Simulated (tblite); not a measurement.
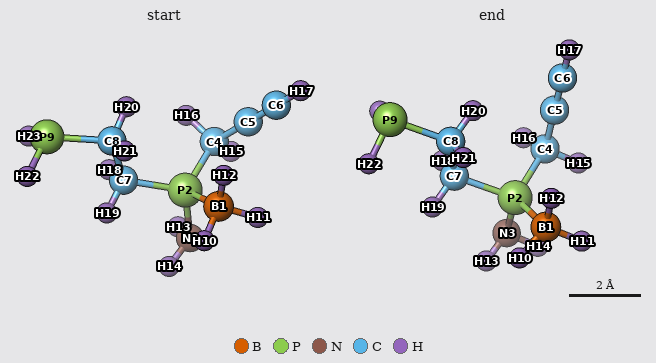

The structure of C₅H₁₄BNP₂ before (left) and after (right) a relaxation, at one scale.

Style: ball-and-stick. Shown at a tilt.

Level of theory: GFN2-xTB geometry optimisation, gas phase in tblite 0.8.0. 

What changed between the two?

Answer. Over 190 geometry steps the energy falls by 40.0 kcal/mol. The atom that moves furthest after the best rigid fit is H17 (2.06 Å). By element the largest moves are H 2.06 Å, C 1.43 Å, P 0.75 Å, B 0.59 Å, N 0.41 Å. Some distances before and after: P2–N3 1.776 → 1.704 Å, B1–P2 1.853 → 1.923 Å, P2–C7 1.794 → 1.847 Å, P9–H22 1.446 → 1.396 Å. Bond angles that change, for instance: H22–P9–H23 109.2° → 91.6°, C8–P9–H22 111.6° → 95.6°, C8–P9–H23 107.8° → 95.3°. Among other motions, groups turn about P2–N3 by about 130°, P2–C4 by about 50°.

The GFN2-xTB geometry optimisation behind this (23 atoms in its input) took 2 s of wall time on one thread of Arm Neoverse V1, with a peak memory of 0.18 GiB. The host was shared with other jobs.
